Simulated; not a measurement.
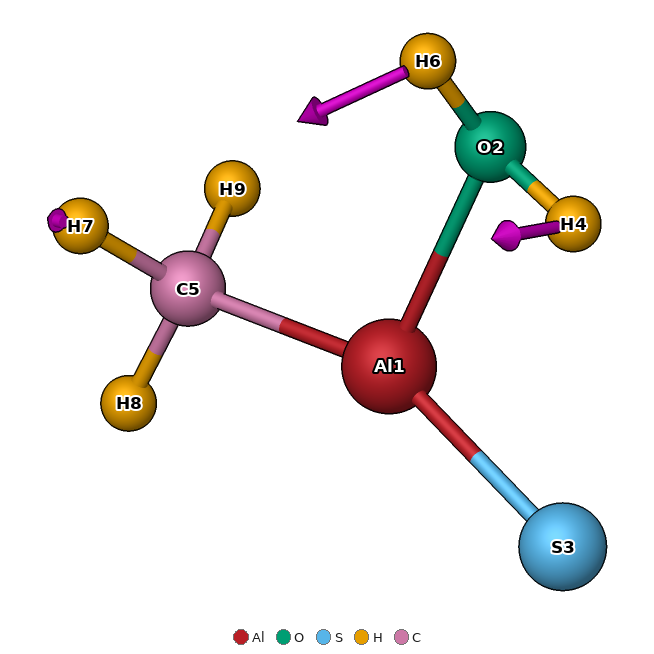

The arrows show one normal mode. Harmonic vibrations computed with RKS PBE0-D4/def2-TZVP at a stationary point of the same level.

### Describe the motion.

Mostly Al–O–H bending.

### At what wavenumber does it lie?

540 cm⁻¹; it is mode 8 of 21 counted from the lowest.

Time and hardware: the PBE0-D4/def2-TZVP vibrational analysis behind this (9 atoms in its input) needed 1.9 min of wall time on 4 threads of Intel Xeon Platinum 8488C. The host was shared with other jobs. The program was a development build.
